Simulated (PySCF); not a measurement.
# UHF/aug-cc-pVDZ run of C3H6NSi (SMILES [SiH2]CC1C=N1)

Aim: the vertical doublet–quartet gap of C3H6NSi at UHF/aug-cc-pVDZ, from 2 runs. 

The results are computed with PySCF 2.14.0.

2 further runs of the same task are left out: 2 set aside as unsound or not needed.

## Step 1: The system as given

The species is C3H6NSi (11 atoms), meant as a doublet with charge 0. SMILES: `[SiH2]CC1C=N1`. The coordinates come from a GFN2-xTB relaxation. This is one conformer, not always the lowest.

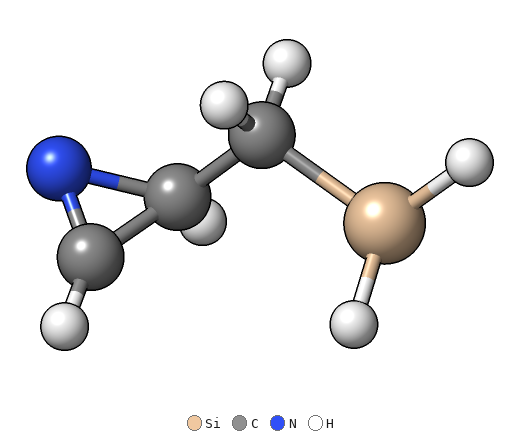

The structure, seen from a chosen angle (silicon light orange, carbon grey, nitrogen blue, hydrogen white).

## Step 2: A single-point energy at UHF/aug-cc-pVDZ

File input.py:

```python
from pyscf import gto

molecule = gto.Mole()
molecule.atom = '''
Si      -1.462420       1.202970       0.303760
C        0.167880       0.335170       0.762300
C        0.300230      -1.007450       0.092190
C        0.916670      -1.152790      -1.210740
N        1.666080      -1.519830      -0.274820
H       -1.638330       2.465270       1.008470
H       -1.652060       1.304490      -1.138700
H        1.014280       0.962170       0.465520
H        0.239550       0.205010       1.843910
H       -0.414460      -1.759840       0.414490
H        0.862590      -1.035180      -2.266370
'''
molecule.max_memory = 1860
molecule.charge = 0
molecule.verbose = 3
molecule.basis = 'aug-cc-pvdz'
molecule.spin = 1
molecule.build()

mf = molecule.UHF()
mf.conv_tol = 1e-10
mf.kernel()
if not mf.converged:
    mf = mf.newton().run(mf.mo_coeff, mf.mo_occ)

etot = mf.e_tot
print(f'total energy: {etot:.8f} hartree')
```

The run is started by

```
$ OMP_NUM_THREADS=1 python input.py
```

What it wrote:

```text
converged SCF energy = -460.371638683964  <S^2> = 0.76294192  2S+1 = 2.0129003
total energy: -460.37163868 hartree
```

Wall time 23 s (1 thread of Intel Xeon 6975P-C (Granite Rapids), shared host); peak memory 0.97 GiB.

## Step 3: The quartet

File calc.py:

```python
from pyscf import gto

mol = gto.M(
    atom=[
    ('Si', (-1.462420, 1.202970, 0.303760)),
    ('C', (0.167880, 0.335170, 0.762300)),
    ('C', (0.300230, -1.007450, 0.092190)),
    ('C', (0.916670, -1.152790, -1.210740)),
    ('N', (1.666080, -1.519830, -0.274820)),
    ('H', (-1.638330, 2.465270, 1.008470)),
    ('H', (-1.652060, 1.304490, -1.138700)),
    ('H', (1.014280, 0.962170, 0.465520)),
    ('H', (0.239550, 0.205010, 1.843910)),
    ('H', (-0.414460, -1.759840, 0.414490)),
    ('H', (0.862590, -1.035180, -2.266370)),
],
    spin=3,
    max_memory=1860,
    verbose=3,
    basis='aug-cc-pvdz',
)

mf = mol.UHF()
mf.conv_tol = 1e-10
mf.kernel()
if not mf.converged:
    mf = mf.newton().run(mf.mo_coeff, mf.mo_occ)

etot = mf.e_tot
print('E = %.10f Eh' % etot)
```

The run is started by

```
$ OMP_NUM_THREADS=1 python calc.py
```

What it wrote:

```text
WARN: HOMO 0.0186236639756263 >= LUMO -0.228777730967103

converged SCF energy = -460.232252908921  <S^2> = 3.7917327  2S+1 = 4.0208122
E = -460.2322529089 Eh
```

Run time: 32 s. Hardware: 1 thread of Intel Xeon 6975P-C (Granite Rapids), shared host; peak memory 0.97 GiB.

## Step 4: Results

Level: UHF/aug-cc-pVDZ.

| quantity | value |
| --- | --- |
| doublet: total energy | -460.37164 Eh |
| doublet: dipole moment | 1.83 D |
| doublet: HOMO energy (highest over α and β) | -8.67 eV |
| doublet: LUMO energy (lowest over α and β) | 0.80 eV |
| doublet: ⟨S²⟩ | 0.763 |
| quartet: total energy | -460.23225 Eh |
| quartet: dipole moment | 1.72 D |
| quartet: HOMO energy (highest over α and β) | -6.75 eV |
| quartet: LUMO energy (lowest over α and β) | -0.06 eV |
| quartet: ⟨S²⟩ | 3.792 |
| vertical energy of the quartet above the doublet | 3.793 eV |

At this shape the quartet lies 3.79 eV (366 kJ/mol) above the doublet. Mulliken charges (doublet) run from -0.69 on N5 to +0.80 on C3; in a basis this large or diffuse they mean little.
